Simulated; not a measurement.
Run report: InPH4O, frequency calculation

InPH4O, computed with HF/3-21G, RHF.

The geometry was optimised with HF/3-21G. Figures and captions count atoms from 1; the log counts them from 0 in places.

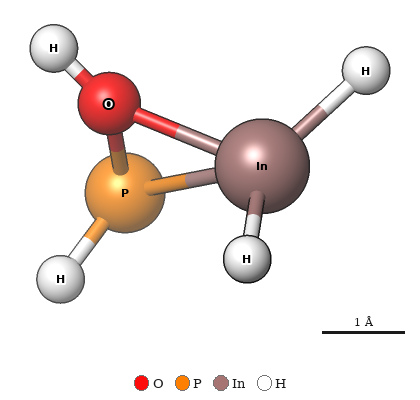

*The structure as given in the input (ball-and-stick view, seen at a tilt). Sticks mark near contacts.*

Bond lengths as drawn: H–In 1.76 Å, H–O 0.96 Å, H–P 1.43 Å, In–O 2.12 Å, In–P 2.66 Å and O–P 1.83 Å.

## Input
```yaml
crystal:
  periodic: [false, false, false]
  atoms:
    - {symbol: O, position_ang: [-1.023043, -0.064207, 0.293779]}
    - {symbol: P, position_ang: [-0.732510, -0.120405, -1.511688]}
    - {symbol: In, position_ang: [1.018540, 0.477422, 0.406002]}
    - {symbol: H, position_ang: [-1.909777, -0.090476, 0.665018]}
    - {symbol: H, position_ang: [-0.529500, -1.534487, -1.564379]}
    - {symbol: H, position_ang: [1.190427, 2.202305, 0.716610]}
    - {symbol: H, position_ang: [1.985763, -0.870153, 0.994657]}
basis:
  gaussian: {orbitals: 3-21G.json}
magnetization: {spin_polarized: false, initial_magnetization: 0}
hamiltonian: {xc: hf}
phonons: {temperatures: {t_min: 298.15, t_max: 298.15, t_step: 1}}
```

Hardware: 1 thread of Arm Neoverse V2, 24 GiB of memory available, shared host.

Run as:
```bash
dft run input.yaml --threads 1 --pin off --max-ram 3480MiB --events-out events.jsonl --progress --plain --runs-dir runs
```

## The program's output
```
Functional definition: HF
  name "HF"
  exchange = exact_x
  correlation = 0
781 factors; integrals over basis functions are off by at most 3.9e-4 eV
mean field evaluation 1: about -166827.3213 eV, gradient 2.5e1 eV
mean field evaluation 2: about -166827.4882 eV, gradient 2.5e1 eV
mean field evaluation 4: about -166828.7306 eV, gradient 2.3e0 eV
mean field evaluation 8: about -166828.7524 eV, gradient 1.1e-1 eV
mean field -166828.75250033 eV, -6130.8435737973 hartree, gradient 2.2e-5 eV, S^2 0.000000; 0 other end points of the search recorded, 0 dependent functions left out
the calculation of the forces begins
reference -166828.75250033 eV, -6130.8435737973 hartree; 38, 38 occupied and 25, 25 virtual orbitals, 781 factors
these checks for a lower state are left out or cut short: stability, starts, cluster_reference, orbital_swaps, neighbouring_geometries, increment
781 factors; integrals over basis functions are off by at most 3.9e-4 eV
mean field evaluation 16: about -166828.7523 eV, gradient 1.5e-3 eV
mean field -166828.75230868 eV, -6130.8435667543 hartree, gradient 2.2e-6 eV, S^2 0.000000; 0 other end points of the search recorded, 0 dependent functions left out
[... from here on the field's lines of each further geometry are left out, up to the last ...]
the calculation of the forces begins
reference -166828.75249260 eV, -6130.8435735133 hartree; 38, 38 occupied and 25, 25 virtual orbitals, 781 factors
these checks for a lower state are left out or cut short: stability, starts, cluster_reference, orbital_swaps, neighbouring_geometries, increment
781 factors; integrals over basis functions are off by at most 3.9e-4 eV
mean field evaluation 384: about -166828.7507 eV, gradient 9.3e-1 eV
mean field -166828.75249545 eV, -6130.8435736178 hartree, gradient 2.2e-6 eV, S^2 0.000000; 0 other end points of the search recorded, 0 dependent functions left out
the calculation of the forces begins
reference -166828.75249545 eV, -6130.8435736178 hartree; 38, 38 occupied and 25, 25 virtual orbitals, 781 factors
Total energy: -166828.75250033 eV, -6130.8435737973 hartree
Atom 0 at    -1.023043    -0.064207     0.293779 Å, force    -0.000389    -0.000068    -0.000311 eV/Å
Atom 1 at    -0.732510    -0.120405    -1.511688 Å, force    -0.000088    -0.001035     0.000268 eV/Å
Atom 2 at     1.018540     0.477422     0.406002 Å, force    -0.000096    -0.000114     0.001054 eV/Å
Atom 3 at    -1.909777    -0.090476     0.665018 Å, force     0.000598     0.000371    -0.000274 eV/Å
Atom 4 at    -0.529500    -1.534487    -1.564379 Å, force     0.000150     0.001068     0.000206 eV/Å
Atom 5 at     1.190427     2.202305     0.716610 Å, force    -0.000273    -0.000027    -0.000378 eV/Å
Atom 6 at     1.985763    -0.870153     0.994657 Å, force     0.000098    -0.000196    -0.000566 eV/Å
Dipole moment:    -0.115657    -0.073712     0.350177 e Å
Vibrations: 244.94 306.32 323.84 404.75 440.67 548.02 611.22 645.77 693.31 958.68 1088.54 1855.69 1871.33 2338.23 3952.22 cm⁻¹, zero-point energy 1.009451 eV
```

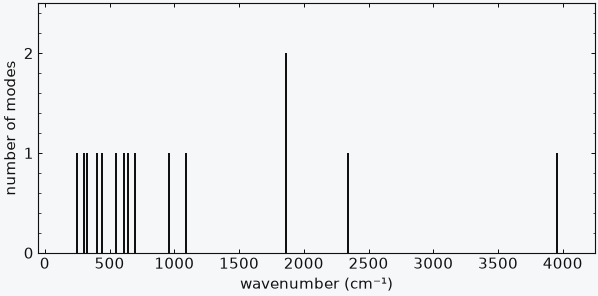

*Harmonic vibrational wavenumbers from the force constants; neighbouring modes closer than 17 cm⁻¹ are counted in one stick.*

15 modes from 245 to 3952 cm⁻¹, none imaginary.

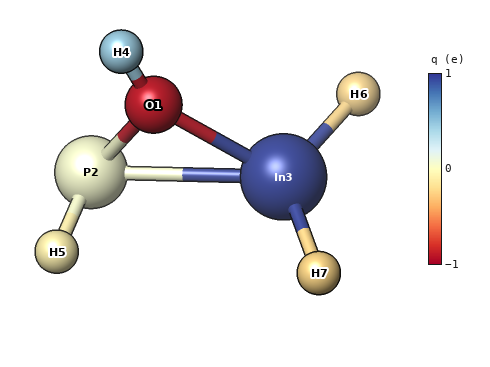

*Mulliken charges, as the colour of each atom (ball-and-stick view, seen at a tilt; atoms are numbered from 1 in the order of the input; Mulliken charges depend strongly on the basis).*

By element: O −0.90, P +0.05, In +0.95 and H −0.23 to +0.44 e.

## Key numbers

| quantity | value |
| --- | --- |
| outcome | converged |
| total energy | −6130.843574 hartree |
| basis functions | 63 |
| largest force | 0.001 eV/Å |
| zero-point energy | 0.037097 hartree |
| dipole moment | 1.81 D |
| wavenumbers, lowest and highest | 245 and 3952 cm⁻¹ |
| wall time | 43 s |
| peak memory | 0.13 GiB |
